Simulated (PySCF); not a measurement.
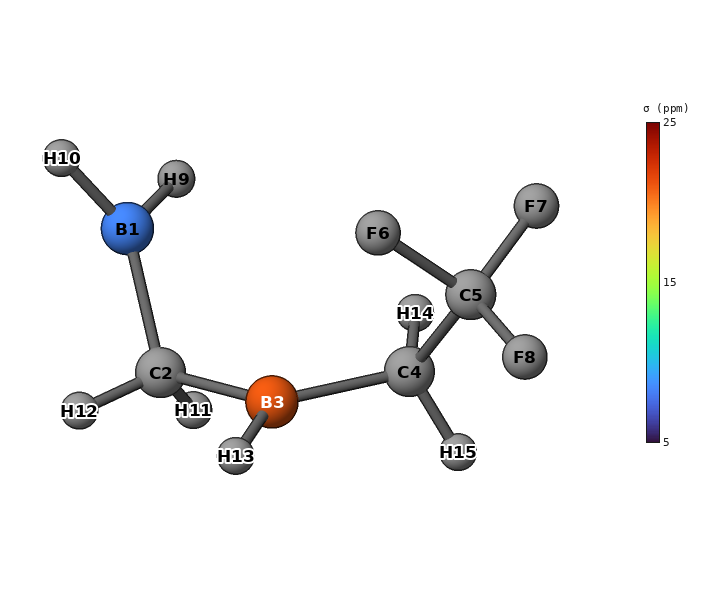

Atoms are coloured by their isotropic NMR shieldings (B only, the others grey). Geometry: a frame of a GFN2-xTB molecular-dynamics simulation, not a minimum. Level of theory: GIAO PBE0/pcSseg-1 NMR shielding, non-relativistic, gas phase (PySCF 2.14.0).

List the isotropic NMR shieldings of the B atoms.

| atom | σ (ppm) |
| --- | --- |
| B1 | 8.4 |
| B3 | 21.0 |

The PBE0/pcSseg-1 NMR shielding run behind this (15 atoms in its input) took 49 s on one thread (processor not recorded).
